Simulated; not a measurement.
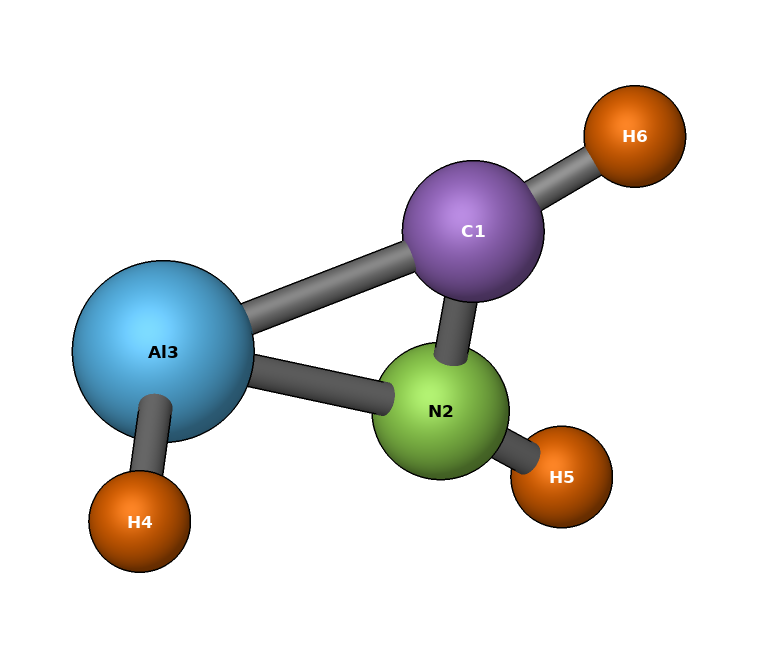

The questions are on Mulliken charges. Charge 0, doublet. Computed geometry: PBE0-D4/def2-TZVP optimisation. No frequency run is at hand to confirm it as a minimum. Method: UKS PBE0-D4/def2-TZVP.

Which atom carries the highest charge (most positive or least negative)?

Answer. H5 (0.21 e).

And the lowest?

Answer. N2 (−0.25 e).

List the Mulliken charges.

```tsv
atom	value (e)
C1	−0.16
N2	−0.25
Al3	0.17
H4	−0.11
H5	0.21
H6	0.13
```

Mulliken values depend strongly on the basis set and can even reverse the polarity of a bond.

The PBE0-D4/def2-TZVP run behind this (6 atoms in its input) took 27 s on 2 threads of Arm Neoverse V1. The host was shared, and the program was a development build.
